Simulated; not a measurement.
## Geometry relaxation of SiH2

SiH2, computed with wB97X-V/def2-SVP, RKS.

Figures and captions count atoms from 1; the log counts them from 0 in places.

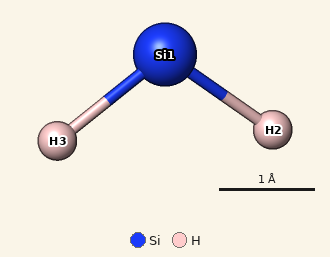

**Figure 1.** The structure as given in the input (ball-and-stick view, seen at a tilt; atoms are numbered from 1 in the order of the input).

Input:
```yaml
crystal:
  periodic: [false, false, false]
  atoms:
    - {symbol: Si, position_ang: [-0.094700, -1.423600, -0.163400]}
    - {symbol: H, position_ang: [0.173200, -2.103400, 1.133900]}
    - {symbol: H, position_ang: [-1.456400, -1.784700, -0.645400]}
basis:
  gaussian:
    orbitals: def2-SVP
magnetization:
  spin_polarized: false
hamiltonian:
  xc: {name: wB97X-V}
relax: {}
```

Machine: 1 thread of Arm Neoverse V2, 24 GiB of memory available, shared host.

Launched with:
```bash
dft run run.yaml --threads 1 --pin off --max-ram 3480MiB --events-out events.jsonl --progress --plain --runs-dir runs
```

Output:
```
The last accepted step is kept in runs//last_step.txt (removed where the run ends without a failure and the disk answers)
Functional definition: wB97X-V
  name "wB97X-V"
  parameter omega = 0.3/bohr
  parameter cx = 0.167
  parameter cx1 = 0.603
  parameter cx2 = 1.194
  parameter css0 = 0.556
  parameter css1 = -0.257
  parameter cos0 = 1.219
  parameter cos1 = -1.850
  parameter b = 6.0
  parameter c = 0.01
  exchange = spin_sum(e_x_unif_sr(omega)*poly(b97_u_x, 1 - cx, cx1, cx2)) + cx*exact_x_sr(omega) + exact_x_lr(omega)
  correlation = spin_sum(e_c_pw_same_spin*poly(b97_u_same, css0, css1))
      + integral(e_c_pw_opposite_spin*poly(b97_u_opposite, cos0, cos1)) + vv10(b, c)
281 factors; integrals over basis functions are off by at most 1.7e-4 eV
129 factors; integrals over basis functions are off by at most 1.2e-6 eV
mean field evaluation 1: about -7903.5589 eV, gradient 5.1e0 eV
mean field evaluation 2: about -7903.6755 eV, gradient 1.1e0 eV
mean field evaluation 4: about -7903.6837 eV, gradient 6.5e-2 eV
mean field evaluation 8: about -7903.6854 eV, gradient 3.6e-4 eV
mean field -7903.68543346 eV, -290.4550823694 hartree, gradient 5.3e-6 eV, S^2 0.000000; 0 other end points of the search recorded, 0 dependent functions left out
the calculation of the forces begins
reference -7903.68543228 eV, -290.4550823260 hartree; 8, 8 occupied and 20, 20 virtual orbitals, 281 factors
relax step   1: F+E_penalty+E_count = -7903.68543346 eV  Δ(F+E_penalty+E_count) = +0.000e0 eV  max|allowed force component| = 1.344e0 eV/Å  Δτ_max = 0.0000 Å  (23 SCF iters, accepted)
these checks for a lower state are left out or cut short: starts, cluster_reference, orbital_swaps, neighbouring_geometries, increment
281 factors; integrals over basis functions are off by at most 2.4e-4 eV
129 factors; integrals over basis functions are off by at most 1.3e-6 eV
mean field evaluation 16: about -7903.8730 eV, gradient 1.1e-1 eV
mean field -7903.87305753 eV, -290.4619774267 hartree, gradient 7.8e-5 eV, S^2 0.000000; 0 other end points of the search recorded, 0 dependent functions left out
the calculation of the forces begins
reference -7903.87305635 eV, -290.4619773832 hartree; 8, 8 occupied and 20, 20 virtual orbitals, 281 factors
relax step   2: F+E_penalty+E_count = -7903.87305753 eV  Δ(F+E_penalty+E_count) = -1.876e-1 eV  max|allowed force component| = 5.908e-1 eV/Å  Δτ_max = 0.1925 Å  (22 SCF iters, accepted)
these checks for a lower state are left out or cut short: starts, cluster_reference, orbital_swaps, neighbouring_geometries, increment
281 factors; integrals over basis functions are off by at most 2.2e-4 eV
129 factors; integrals over basis functions are off by at most 1.3e-6 eV
mean field -7903.91070280 eV, -290.4633608648 hartree, gradient 2.2e-5 eV, S^2 0.000000; 0 other end points of the search recorded, 0 dependent functions left out
the calculation of the forces begins
reference -7903.91070162 eV, -290.4633608214 hartree; 8, 8 occupied and 20, 20 virtual orbitals, 281 factors
relax step   3: F+E_penalty+E_count = -7903.91070280 eV  Δ(F+E_penalty+E_count) = -3.765e-2 eV  max|allowed force component| = 8.665e-2 eV/Å  Δτ_max = 0.0683 Å  (22 SCF iters, accepted)
these checks for a lower state are left out or cut short: starts, cluster_reference, orbital_swaps, neighbouring_geometries, increment
281 factors; integrals over basis functions are off by at most 2.1e-4 eV
129 factors; integrals over basis functions are off by at most 1.3e-6 eV
mean field -7903.91193147 eV, -290.4634060175 hartree, gradient 2.2e-5 eV, S^2 0.000000; 0 other end points of the search recorded, 0 dependent functions left out
the calculation of the forces begins
reference -7903.91193029 eV, -290.4634059741 hartree; 8, 8 occupied and 20, 20 virtual orbitals, 281 factors
relax step   4: F+E_penalty+E_count = -7903.91193147 eV  Δ(F+E_penalty+E_count) = -1.229e-3 eV  max|allowed force component| = 2.478e-3 eV/Å  Δτ_max = 0.0130 Å  (22 SCF iters, accepted)
281 factors; integrals over basis functions are off by at most 2.1e-4 eV
129 factors; integrals over basis functions are off by at most 1.3e-6 eV
mean field evaluation 32: about -7903.9101 eV, gradient 1.2e-2 eV
```

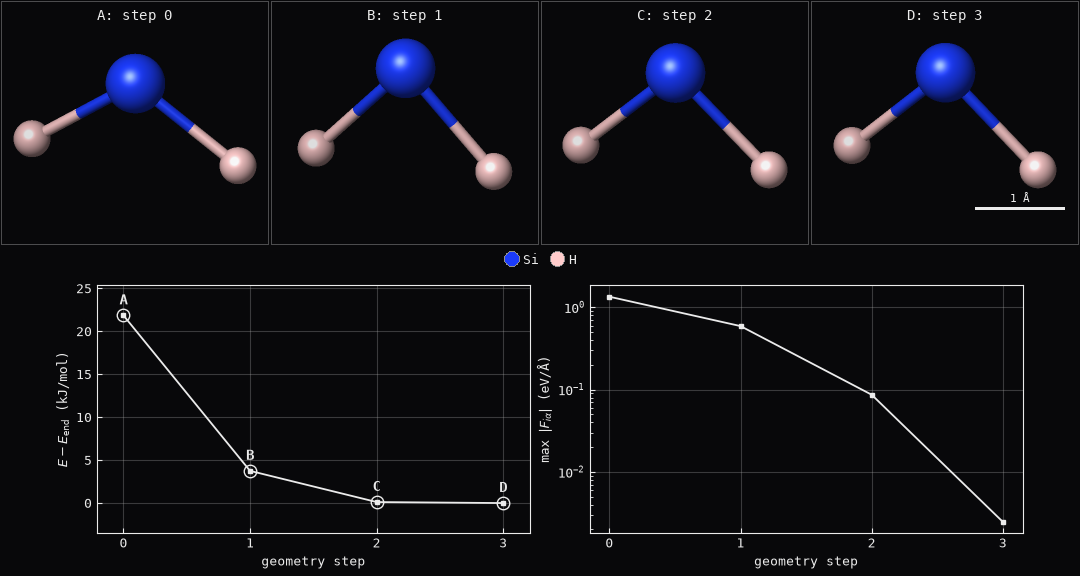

**Figure 2.** Frames of the relaxation (ball-and-stick view, seen at a tilt) above the curves, on which the letters mark them (the first geometry is step 0 here and step 1 in the log).

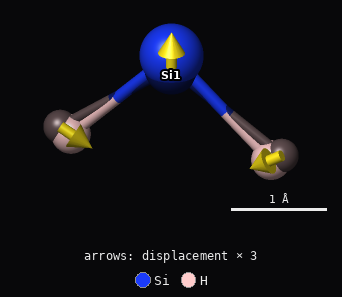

**Figure 3.** Start (faint) and end (solid) with the displacements as yellow arrows, magnified 3 times (ball-and-stick view, seen at a tilt). The two geometries are laid on each other by the best rigid fit. Over 3 geometry steps the energy falls by 21.9 kJ/mol. The largest force component goes from 1.3 to 0.0025 eV/Å. The largest moves after the best rigid fit, 0.14 Å, are those of Si1, H2 and H3. Largest moves by element: H 0.14 Å, Si 0.14 Å. Among the contacts that change: Si1–H2 1.489 → 1.528 Å. Among the angles that change: H2–Si1–H3 109.6° → 91.9°. (Atoms are counted from 1 in the order of the input.)

```
mean field -7903.91193147 eV, -290.4634060175 hartree, gradient 2.2e-5 eV, S^2 0.000000; 1 other end points of the search recorded, 0 dependent functions left out
the calculation of the forces begins
reference -7903.91193029 eV, -290.4634059741 hartree; 8, 8 occupied and 20, 20 virtual orbitals, 281 factors
Total energy: -7903.91193029 eV, -290.4634059741 hartree
Atom 0 at    -0.008117    -1.341198    -0.227947 Å, force     0.002393     0.002277    -0.001783 eV/Å
Atom 1 at     0.050652    -2.129103     1.079641 Å, force    -0.002478    -0.000888    -0.000508 eV/Å
Atom 2 at    -1.420435    -1.841398    -0.526593 Å, force     0.000085    -0.001389     0.002291 eV/Å
Dipole moment:    -0.052304    -0.049775     0.038988 e Å
```

Trajectory as extended XYZ (Å, eV, eV/Å), 4 frames, from step=1 to step=4:
```
3
Properties=species:S:1:pos:R:3:forces:R:3 step=1 energy=-7903.68543
Si   -0.0947   -1.4236   -0.1634    1.3437   1.2789  -1.0019
H     0.1732   -2.1034    1.1339   -0.6826  -0.6374   0.4893
H    -1.4564   -1.7847   -0.6454   -0.6610  -0.6415   0.5126
3
Properties=species:S:1:pos:R:3:forces:R:3 step=2 energy=-7903.87306
Si    0.0266   -1.3082   -0.2538   -0.5908  -0.5622   0.4403
H     0.0005   -2.1392    1.0567    0.3168   0.2769  -0.1968
H    -1.4049   -1.8643   -0.4778    0.2740   0.2853  -0.2435
3
Properties=species:S:1:pos:R:3:forces:R:3 step=3 energy=-7903.91070
Si   -0.0104   -1.3434   -0.2262   -0.0305  -0.0290   0.0227
H     0.0604   -2.1297    1.0882   -0.0537   0.0280  -0.0867
H    -1.4279   -1.8386   -0.5368    0.0842   0.0010   0.0639
3
Properties=species:S:1:pos:R:3:forces:R:3 step=4 energy=-7903.91193
Si   -0.0081   -1.3412   -0.2279    0.0024   0.0023  -0.0018
H     0.0507   -2.1291    1.0796   -0.0025  -0.0009  -0.0005
H    -1.4204   -1.8414   -0.5266    0.0001  -0.0014   0.0023
```

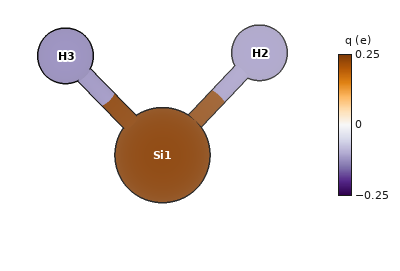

**Figure 4.** Mulliken charges, as the colour of each atom (ball-and-stick view, seen at a tilt; atoms are numbered from 1 in the order of the input). By element: Si +0.24 and H −0.12 e.

Summary:

- outcome: converged
- total energy: −290.463406 hartree
- basis functions: 28
- largest force: 0.004 eV/Å
- SCF solution under orbital rotations: stable
- dipole moment: 0.39 D
- wall time: 5.1 s
- peak memory: 0.092 GiB
